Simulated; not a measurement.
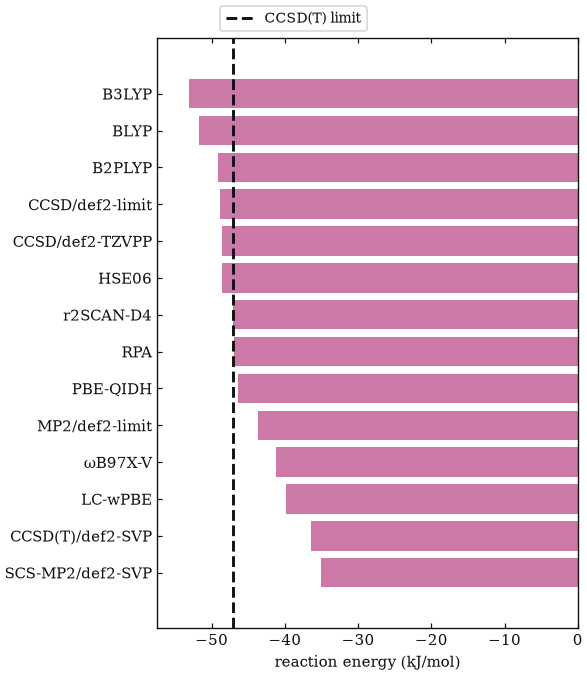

Electronic reaction energy of GeF₂ ([F][Ge][F]) [singlet] + C₂H₇ClOSi (CO[SiH](C)Cl) → GeClF ([F][Ge][Cl]) [singlet] + C₂H₇FOSi (CO[SiH](C)F) (SMILES in brackets) at several levels (functionals in def2-TZVPP unless a basis is named), isolated molecules at PBE0-D4 triple-zeta geometries, minima by their frequencies, no zero-point or thermal terms. The line is frozen-core CCSD(T) at the basis limit (MP2 extrapolated from triple and quadruple zeta, plus CCSD(T) less MP2 in a smaller set). B2PLYP, RPA and PBE-QIDH hold a correlation term that converges slowly with the basis, so part of the distance to the limit is basis error. No dispersion term is added to B3LYP, BLYP, B2PLYP, HSE06, PBE-QIDH and LC-wPBE. The distance of CCSD/def2-TZVPP, CCSD(T)/def2-SVP and SCS-MP2/def2-SVP to the limit includes basis error.

What range do the values span, the line included?

From −53.1 kJ/mol (B3LYP) to −35.0 kJ/mol (SCS-MP2/def2-SVP).

What do zero-point energy and temperature add?

Zero-point change 0.7 kJ/mol; at 298.15 K and 1 bar the CCSD(T) limit plus thermal terms gives an enthalpy of reaction of −46.2 and a free energy of −48.8 kJ/mol (harmonic PBE0-D4 modes, ideal gas).

Known limits of this run: no scalar relativity up to krypton; outer-core shells are correlated without core-valence functions, which makes the correlated values less sure; one conformer of each flexible molecule.
